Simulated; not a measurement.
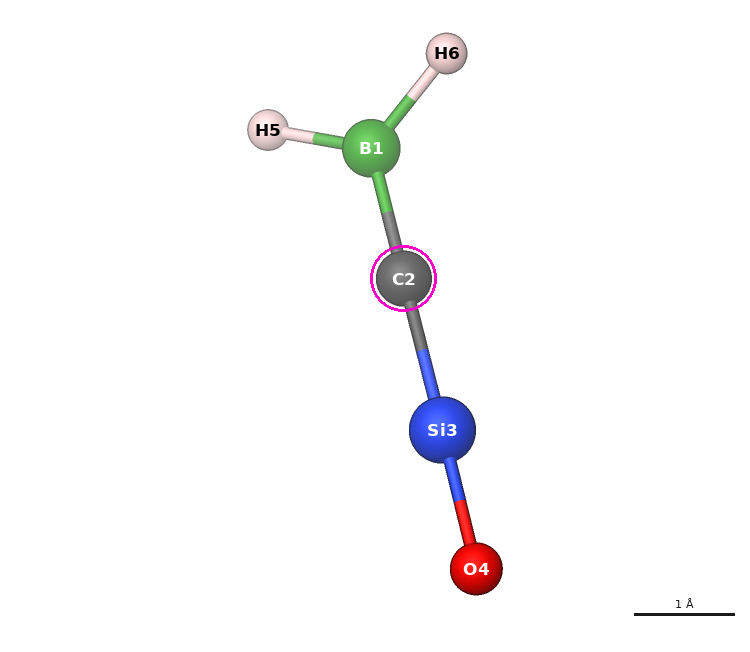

Orthographic view. Distant atoms are faded towards the background colour. The species is neutral and a spin doublet. The computed structure is the end point of a PBE-D4/def2-SVP optimisation. No frequency run is at hand to confirm it as a minimum.

Which atoms are bonded to the circled atom?

The circled atom is C2; it is bonded to B1, Si3.

Which atom is farthest from the viewer?

H5, 1.1 Å behind the mean position.

Which atom is nearest the viewer?

O4, 1.2 Å in front of the mean position.

Cost: the run behind this (6 atoms in its input) took 42 s (wall time) on 2 threads of Intel Xeon at 2.5 GHz. The host was shared, so the time is rough. The program was a development build.
